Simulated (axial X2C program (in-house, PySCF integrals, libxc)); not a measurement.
# Relativistic diatomic calculation for AtSn

- system: AtSn, single determinant with Ω = 3/2 (not the lowest found).
- method: PBE0, two-component X2C with atomic mean-field Coulomb and Gaunt terms, At dyall-v2z, Sn dyall-v2z (cores contracted) (axial X2C program (in-house, PySCF integrals, libxc))

**Input**
```
{"zs": [85, 50], "q": 0, "bas": ["dyall-v2z", "dyall-v2z"], "levels": ["PBE0", "HF", "BLYP", "PBE"], "cc": false, "r0": 2.87, "npts": 10, "nst": 2, "ntry": 6, "thr": -0.35}
```

The line is the task of a batch: nuclear charges, charge, bases, the levels to run, a first guess of the distance and further settings. This report covers PBE0 with spin-orbit coupling. The log is that of the reference distance 2.85 Å.

Hardware: 1 thread of Arm Neoverse N1, 54 GiB of memory available, shared host.

Launched within a batch (the task file carries these settings):
```bash
python <driver script> task.json out
```

**The program's output**
```
two-component X2C + atomic mean field  PBE0
basis functions 197  fitting functions 1163  grid points 5802
iter        total energy     max residual
   1     -29058.365235890     4.19e-01
   2     -29058.370277095     8.41e-04
   3     -29058.370287191     7.23e-04
   4     -29058.370288525     1.53e-04
   5     -29058.370288739     8.63e-05
   6     -29058.370288805     2.67e-05
   7     -29058.370288810     6.05e-06
converged
one-electron -41269.20805482  Coulomb 12035.63880631  exact exchange -144.66404667  xc functional -442.77139014  nuclear repulsion 789.12391102  atomic mean-field constant -26.48951450
```

**The points of the curve**

| R (Å) | E (hartree) | dipole (D; origin at the first atom, positive when the second is positive) | highest filled (eV) | lowest empty (eV) |
| --- | --- | --- | --- | --- |
| 2.479 | −29058.340541 | −0.13 | −4.15 | −3.05 |
| 2.594 | −29058.357889 | 0.41 | −4.31 | −3.18 |
| 2.679 | −29058.365237 | 0.81 | −4.42 | −3.28 |
| 2.764 | −29058.369070 | 1.20 | −4.52 | −3.37 |
| 2.850 | −29058.370289 | 1.58 | −4.63 | −3.46 |
| 2.950 | −29058.369310 | 2.00 | −4.74 | −3.56 |
| 3.050 | −29058.366526 | 2.39 | −4.85 | −3.66 |
| 3.178 | −29058.361232 | 2.85 | −4.97 | −3.77 |
| 3.334 | −29058.353336 | 3.36 | −5.10 | −3.89 |

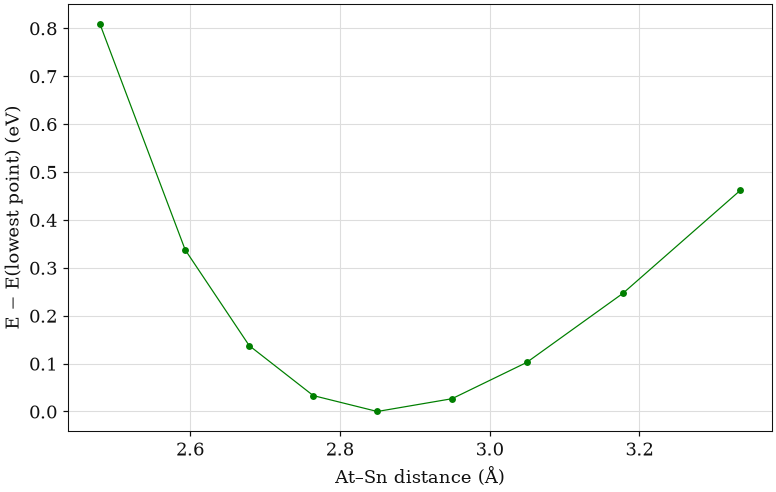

Energy at 9 bond lengths, for one set of occupations held fixed; the line joins the points. A polynomial of degree 6 through 9 points gives rₑ = 2.857 Å, ωₑ = 157.3 cm⁻¹, ωₑxₑ = 0.30 cm⁻¹ and Bₑ = 0.02706 cm⁻¹. The minimum lies 1.84 eV below At + Sn, each computed as one determinant at the same level.

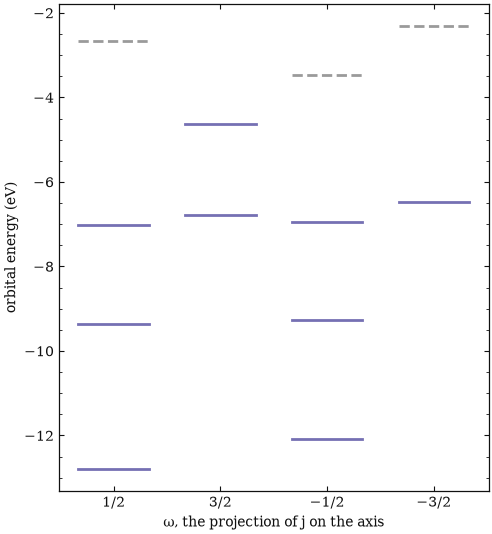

Orbital energies near the frontier at 2.85 Å, filled (solid) and empty (dashed). The highest filled spinor (3/2; 78 % Sn p, 21 % At p) lies at −4.63 eV, the lowest empty one (−1/2; 90 % Sn p, 9 % At p) at −3.46 eV.

**Summary**

- outcome: converged
- bond length rₑ: 2.857 Å
- ωₑ: 157.3 cm⁻¹
- energy at the minimum: −29058.37029 hartree
- depth below the fragments: 1.84 eV
- wall time: 23 s
- peak memory: 0.44 GiB

**Remarks**

Caveats: 9 of the 10 points asked for were kept.
